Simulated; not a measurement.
A free Ac atom in the configuration [Rn] 5f1 6d1 7s1 (open shells shared over both j by 2j + 1). Level of theory: Dirac Kohn-Sham, PBE, spin-unpolarised, spherical densities, point nucleus. Computed with the in-house radial solver.

```
Z 89
configuration [Rn] 5f1 6d1 7s1
relativity Dirac
functional pbe,pbe
spin unpolarised
j_filling average
nucleus point
c 137.035999084
```

Wanted: the large and small radial components of the 5f5/2 spinor.

The spinor has κ = 3: the large component has l = 3 and 1 radial node (r = 0.471 bohr), the small one has l = 2. The small component carries 0.015 % of the norm; ⟨r⟩ = 2.60 bohr and the eigenvalue is −0.540 eV.

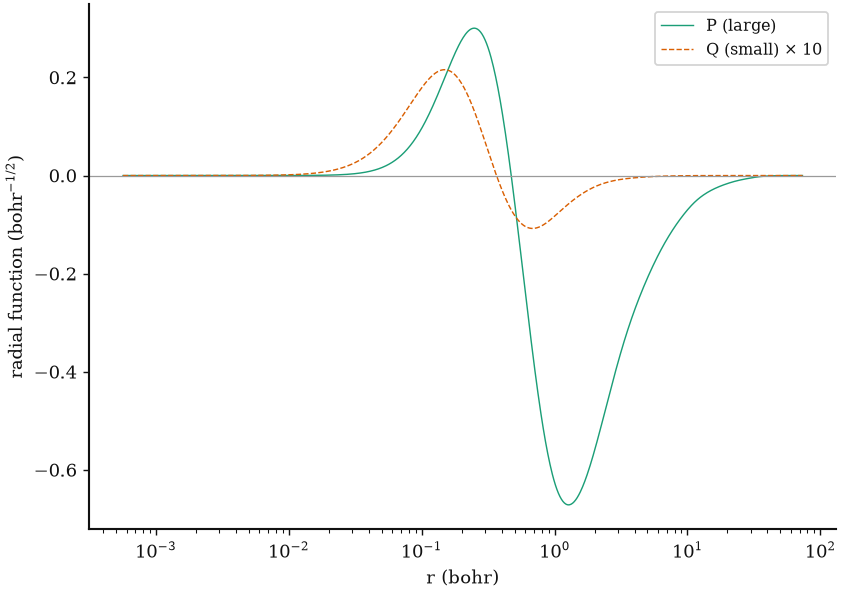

Time and hardware: the run behind this took 1.4 s on one thread (processor not recorded).
